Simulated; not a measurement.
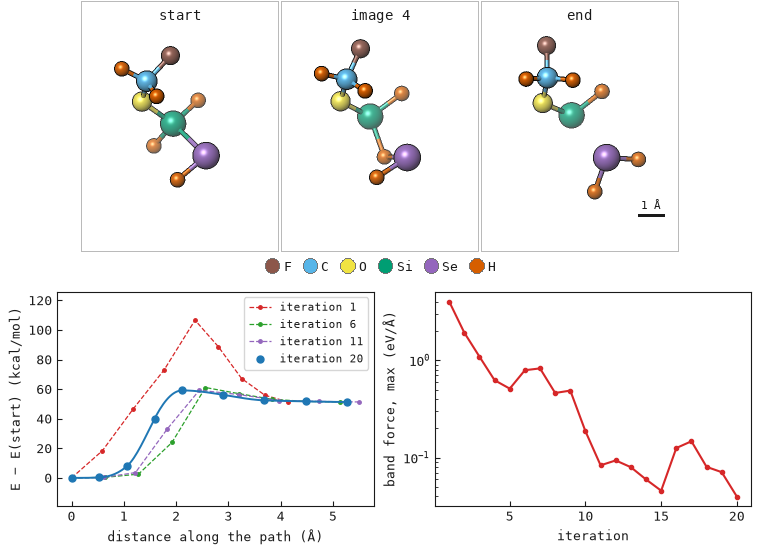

NEB run on CH₅FOSeSi. Images are numbered from 0 (start) to 8 (end). The plot follows the band through its iterations. Style: ball-and-stick. Shown from a free direction.

The calculation used RKS PBE0-D4/def2-SVP. Set-up: 7 movable images; climbing image; force threshold 0.05 eV/Å; iteration limit 48; starting path through a guess of the saddle point.

Q: Judge this run.

A: The result is final at these settings. The band converged in 20 iterations. The largest component of the band force went from 4 to 0.04 eV/Å. The climbing image converged on the top of the path. Its vibrational analysis gives one imaginary mode (495i cm⁻¹), as a transition state must have. The first iteration put the highest image at 106.7 kcal/mol. The energy climbs by 59.1 kcal/mol to image 4 and then falls by 7.8 kcal/mol, so the end point sits at +51.3 kcal/mol.

Cost: 8.2 min on 2 threads of Arm Neoverse V1 (shared host), peak memory 0.3 GiB.
